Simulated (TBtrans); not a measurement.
# What passes: pyrazine between two carbon chains

The transmission of pyrazine between two carbon chains, at zero bias (LDA in SIESTA and TBtrans, DZP basis). The grey steps count the channels that the perfect lead has open at each energy, the most that could pass. The atoms stand where they were built, without relaxation. Both spins are treated alike.

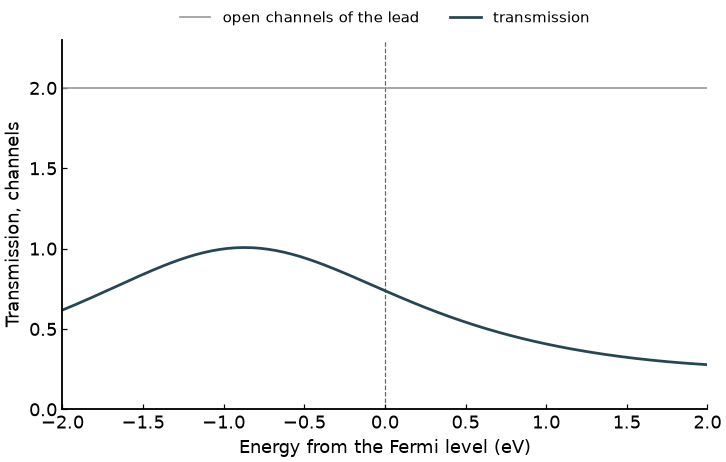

At the Fermi level the lead offers two channels for each spin, of which 0.738 gets through. That makes a conductance of 0.738 G₀ (G₀ = 2e²/h). The leads are straight, evenly spaced chains, which a free chain of such atoms needn't be.

Values given without a source come from calculations.

Measured cost: 2.8 s on 4 MPI ranks of Arm Neoverse V2, shared host (TBtrans, transmission, LDA, H2C10N, 26 atoms, k-mesh 1×1×2, basis DZP, transverse mesh 1×1). The earlier runs whose files it reads are not counted.
